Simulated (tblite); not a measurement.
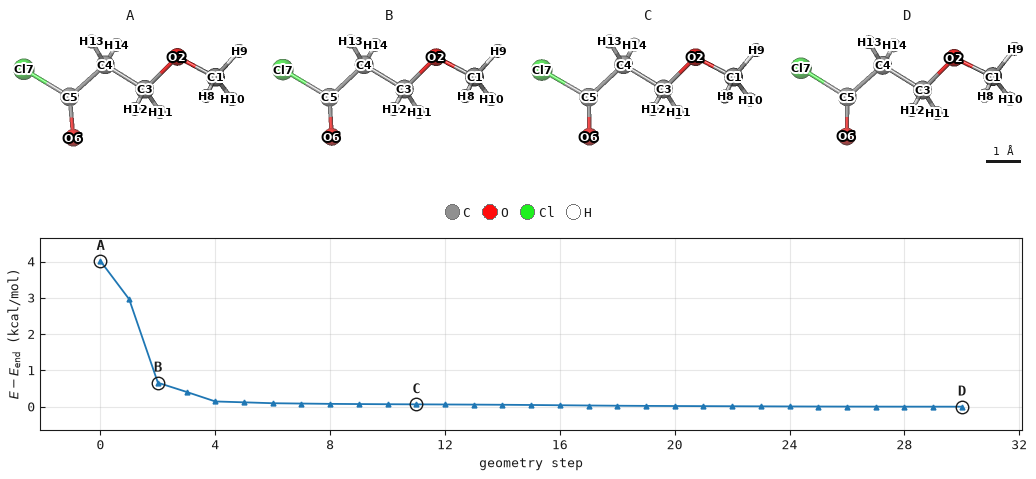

Frames of a relaxation of C4H7ClO2, marked on the history of the run. A ball-and-stick model, seen at a tilt.

These are results of GFN2-xTB geometry optimisation, gas phase (tblite 0.8.0), not measurements. 

What happens along the run?

The largest move after the best rigid fit is that of O6, 0.12 Å. Largest moves by element: O 0.12 Å, H 0.08 Å, C 0.04 Å, Cl 0.03 Å. Near-neighbour distances that change, for instance: C5–O6 1.235 → 1.184 Å, C5–Cl7 1.738 → 1.773 Å, O2–C3 1.437 → 1.407 Å, C3–C4 1.507 → 1.528 Å. Among the angles between lasting bonds that change: C4–C5–O6 122.3° → 128.7°, O6–C5–Cl7 125.5° → 119.8°, O2–C3–H12 108.2° → 110.6°. Over 30 geometry steps the energy falls by 4.01 kcal/mol. The run took 0.17 s on 1 thread of Arm Neoverse V1, with other jobs on the host. From step 0 to 2: C and O atoms move most (0.03 Å), energy −3.35 kcal/mol. From step 2 to 11: O6 moves most (0.04 Å), energy −0.60 kcal/mol. From step 11 to 30: O and Cl atoms move most (0.06 Å), energy −0.06 kcal/mol.

```csv
step,"E − E(0), kcal/mol"
0,0.00
1,-1.05
2,-3.35
3,-3.61
4,-3.87
5,-3.89
6,-3.92
7,-3.93
8,-3.94
9,-3.94
10,-3.95
11,-3.95
12,-3.95
13,-3.96
14,-3.96
15,-3.97
16,-3.97
17,-3.98
18,-3.99
19,-3.99
21,-4.00
22,-4.00
23,-4.00
24,-4.01
25,-4.01
26,-4.01
27,-4.01
28,-4.01
29,-4.01
30,-4.01
```
